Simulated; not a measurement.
# Where the states of glassy 58SiO₂-11Na₂O-13BaO-18CaO (mol %) lie

Glassy 58SiO₂-11Na₂O-13BaO-18CaO (mol %). The cell has 102 atoms. It was melted and quenched with a classical force field, then relaxed with the functional used here. An LDA calculation by the program (a plane-wave cutoff of 420 eV and the Γ point alone). The curves show what each element contributes.

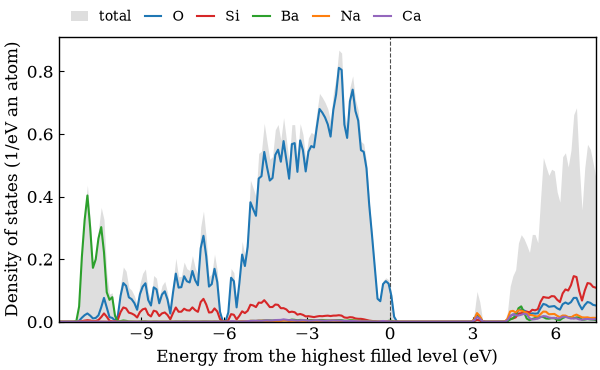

Filled and empty levels are 3.2 eV apart. Only the Γ point was run; other k-points may narrow this a little. The uppermost 1.5 eV of filled states are almost all O p. The coloured curves come from projections on atomic orbitals, which miss part of the empty states. The lone peak at 3.2 eV is a single level: the Γ point catches only the bottom of that band, and more k-points would fill the empty stretch above it. Gaps from LDA are as a rule too small. This cell is one sample of the disorder; single levels at the edges of the gap, and with them its width, differ from sample to sample.

Run time: 27 s on 4 threads of Intel Xeon Platinum 8175M at 2.50GHz (Skylake/Cascade Lake), shared host (SCF and DOS, LDA, Ba5Na8Ca7Si22O60, 102 atoms, k-mesh 1×1×1, cutoff 420 eV).
